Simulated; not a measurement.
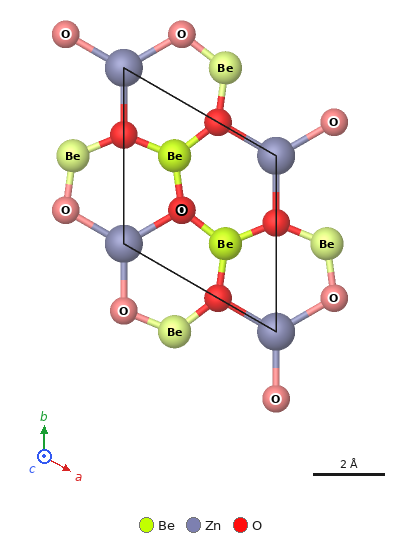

**Figure 1.** The structure as given in the input (ball-and-stick view of the cell of the calculation, along the c axis; neighbours outside the cell are drawn fainter).

## Run report: Be2ZnO3, single-point calculation

Be2ZnO3 (P-62m, 6 atoms in the cell), computed with DFT, PBE, plane waves, PAW, no spin polarisation.

The structure was made by a generator, so it may or may not be a known phase. Some settings of this run were made unusual or wrong on purpose.

Input:
```yaml
crystal:
  lattice:
    - [4.9627652271, 0.0, 0.0]
    - [-2.4813826135, 4.2978807597, 0.0]
    - [0.0, 0.0, 4.573953102]
  atoms:
    - { symbol: Be, position: [0.3333333333, 0.6666666667, 0.5] }
    - { symbol: Be, position: [0.6666666667, 0.3333333333, 0.5] }
    - { symbol: Zn, position: [0.0, 0.0, 0.5] }
    - { symbol: O, position: [0.6187846411, 0.0, 0.5] }
    - { symbol: O, position: [0.0, 0.6187846411, 0.5] }
    - { symbol: O, position: [0.3812153589, 0.3812153589, 0.5] }
basis:
  ecutwfc: 420
kpoints:
  mp_grid: { grid: [1, 1, 1] }
hamiltonian:
  xc: pbe
scf:
  occupations: { method: gaussian, width: 0.02 }
  max_iter: 60
output:
  forces: true
  eigenvalues: true
  stress: true
```

Machine: 1 thread of AMD EPYC (Zen 5), 32 GiB of memory available, shared host.

Launch command:
```bash
dft run input.yaml --threads 1 --pin off --max-ram 2560MiB --backend cpu --events-out ev --progress --plain --runs-dir out
```

Output:
```
Engine: dft, x86_64-unknown-linux-gnu
Pseudopotentials: kind: paw
Pseudopotential: Be, paw, valence charge 2, recommended cutoff 420 eV (normal), Be.paw
Pseudopotential: Zn, paw, valence charge 12, recommended cutoff 420 eV (normal), Zn.paw
Pseudopotential: O, paw, valence charge 6, recommended cutoff 420 eV (normal), O.paw
Functional definition: PBE
  parameter kappa = 0.804
  parameter beta = 0.06672455060314922
  exchange = pbe_x(kappa = kappa, mu = beta*pi^2/3)
  correlation = pbe_c(beta = beta)
Crystal: 6 atoms, lattice volume = 97.560 Å³
Basis set: ecut = 420 eV, 1929 PW (Γ), exchange–correlation on 72×72×64 points (8 copies of the dense FFT grid, shifted against one another)
Bands: 23, of which v1, the nominal top of the filled ones, is band 17 counted from 1 (16 counted from 0)
Symmetry: 12 space group operations
Space group: P-62m (ITA 189), of the structure as read, at distance tolerance 4.6e-5 Å
k-points: 1
Non-local potential: Be, projectors of the file, l = 0: 2, l = 1: 2, l = 2: 1
Non-local potential: Zn, projectors of the file, l = 0: 2, l = 1: 2, l = 2: 3, l = 3: 1
Non-local potential: O, projectors of the file, l = 0: 2, l = 1: 2, l = 2: 1
PAW form: soft (Blöchl's): semilocal exchange-correlation on the pseudo side does not see the compensation charge
PAW one-centre angular grid: Be, 110 points (default); XC on 64 Gauss nodes
PAW one-centre angular grid: Zn, 590 points (default); XC on 64 Gauss nodes
PAW one-centre angular grid: O, 110 points (default); XC on 64 Gauss nodes
Initial density: superposition of atomic densities (neutral atoms: chi_scale 0, normalization atom), corrected by the library's trained network
Initial wavefunctions: pseudopotential atomic-orbital guess
Functional: x = pbe(κ = 0.804, μ = 0.2195149727645171), c = pbe(β = 0.06672455060314922)
SCF iter   1: F=—  HF=-5211.420584 eV  |F-HF|=—  |Δ(HF+E_count)|=         —  Δρ=1.39e-2  dr2=1.28e-1  ethr=1.77e-3  ⟨swp⟩=6.0  Hψ=126  notcnv=0
preconditioner: auto → Resta (q_TF=auto, 2.289 Å⁻¹)  ε∞=3.5  [insulator: Δε(μ)=3.640 eV  Ē_g=13.952 eV  σ=0.020 eV  W_gap=1.00  n_scr=20 (ndim 8)  ℏωp=21.9 eV  f_vac=0.333  D(μ)=0.00/eV (n_scr^D=0)  ε∞_Penn≈3.5]
SCF iter   2: F=—  HF=-5211.388637 eV  |F-HF|=—  |Δ(HF+E_count)|=   3.19e-2  Δρ=6.17e-3  dr2=1.80e-2  ethr=3.77e-4  ⟨swp⟩=2.0  Hψ=44  notcnv=0  defer=2
SCF iter   3: F=—  HF=-5211.384993 eV  |F-HF|=—  |Δ(HF+E_count)|=   3.64e-3  Δρ=2.95e-3  dr2=6.63e-3  ethr=5.29e-5  ⟨swp⟩=3.0  Hψ=37  notcnv=0
automatic band count: iteration 3 solves 21 bands in place of 23: the levels show a gap, and the empty bands left out lie too high to hold charge; the band table lists the bands solved (type scf.n_extra_bands for more)
SCF iter   4: F=—  HF=-5211.382777 eV  |F-HF|=—  |Δ(HF+E_count)|=   2.22e-3  Δρ=1.30e-3  dr2=1.54e-3  ethr=1.95e-5  ⟨swp⟩=3.0  Hψ=40  notcnv=0
SCF iter   5: F=—  HF=-5211.381892 eV  |F-HF|=—  |Δ(HF+E_count)|=   8.85e-4  Δρ=5.12e-4  dr2=2.76e-4  ethr=4.52e-6  ⟨swp⟩=2.0  Hψ=37  notcnv=0
SCF iter   6: F=—  HF=-5211.381650 eV  |F-HF|=—  |Δ(HF+E_count)|=   2.43e-4  Δρ=9.24e-5  dr2=1.09e-5  ethr=8.11e-7  ⟨swp⟩=2.0  Hψ=45  notcnv=0
SCF iter   7: F=—  HF=-5211.381656 eV  |F-HF|=—  |Δ(HF+E_count)|=   6.70e-6  Δρ=1.56e-5  dr2=2.88e-7  ethr=3.21e-8  ⟨swp⟩=2.0  Hψ=40  notcnv=0
SCF iter   8: F=-5211.381656 eV  HF=-5211.381656 eV  |F-HF|=6.15e-9  |Δ(HF+E_count)|=   1.59e-7  Δρ=2.47e-6  dr2=8.41e-9  ethr=2.94e-10  ⟨swp⟩=6.0  Hψ=93  notcnv=0
SCF 1 converged in 8 iterations: F = -5211.381656 eV  dr2 = 8.41e-9
  greatest PAW one-centre occupation: 0.987 electrons in one spin orbital (limit 2), on the Zn atom at site 2 (counted from 0), in its partial waves of l = 2
SCF converged after 8 iterations
Free energy (F): -5211.381656 eV
Harris-Foulkes:  -5211.381656 eV  (|F-HF|=6.15e-9)
Internal energy: -5211.381656 eV  (E = F + TS)
E sigma→0 (E₀):  -5211.381656 eV
Fermi energy:    2.064657 eV
--- Per-component energies (eV) ---
  E_band       = -162.686228
  E_kinetic    = 702.938159
  E_local      = -4368.360465  (includes V_loc(G=0)·N_el)
  E_nonlocal   = 771.010969
  E_hartree    = 1808.444179
  E_xc         = -397.133056
  E_vxc        = -374.495430  (∫ρ·V_xc dr)
  E_paw        = -2424.488620  (= ΣΔE_a)
  E_vpaw       = -510.674985  (= ΣTr[D̂ρ^β])
  E_aug_tail   = 0.007347  (compensation charges beyond the density's cutoff)
  E_ewald      = -1303.800169
  E_smearing   = -0.000000  (= −TS)
  E_closure    = -0.000000  (closes the sum)
  Σ components = -5211.381656   (vs F -5211.381656, Δ=0.00e0)
--- Forces (eV/Å), atoms counted from 1 ---
  atom   1  Be    -0.00000000     0.00000000     0.00000000
  atom   2  Be    -0.00000000     0.00000000     0.00000000
  atom   3  Zn    -0.00000000     0.00000000     0.00000000
  atom   4  O      0.15600309    -0.00000000     0.00000000
  atom   5  O     -0.07800155     0.13510264     0.00000000
  atom   6  O     -0.07800155    -0.13510264     0.00000000
  max |Σ_I F_I| component: 4.16e-17 eV/Å
--- Stress (GPa, compression-positive) ---
        0.843206      -0.000000       0.000000
       -0.000000       0.843206       0.000000
        0.000000       0.000000       4.252907
  P = ⅓ Tr σ = 1.9798 GPa (19.798 kbar)
--- Band table (eV) ---
  k-point 0: bands = ["-16.6006", "-15.6814", "-15.6814", "-4.1338", "-4.0003", "-4.0003", "-3.8960", "-3.8960", "-3.7193", "-3.7193", "-3.4185", "-1.8936", "-1.8839", "0.2092", "0.2092", "0.3813", "0.3813", "3.7479", "8.7228", "9.0584", "9.4538"]
```

What the run reported:

```tsv
quantity	value
outcome	converged
space group (tolerance 0.01 Å)	P-62m (189)
electrons treated	34
free energy	−5211.3817 eV
Fermi energy	2.065 eV
gap on the k-point mesh	3.37 eV
pressure	1.98 GPa
largest force (length of the vector)	0.156 eV/Å
peak memory	0.35 GiB
```

Diagnosis:

The input was spoiled on purpose: one k-point for a small cell (`kpoints.mp_grid.grid`). One point cannot sample the zone of a small cell. The run converged all the same; its numbers are those of the faulty input and shouldn't be used.

The run behind this (6 atoms in its input) took 0.3 s (wall time) on one thread of AMD EPYC 9R45 (Zen 5). The machine was shared, so the time is rough. The program was a development build.
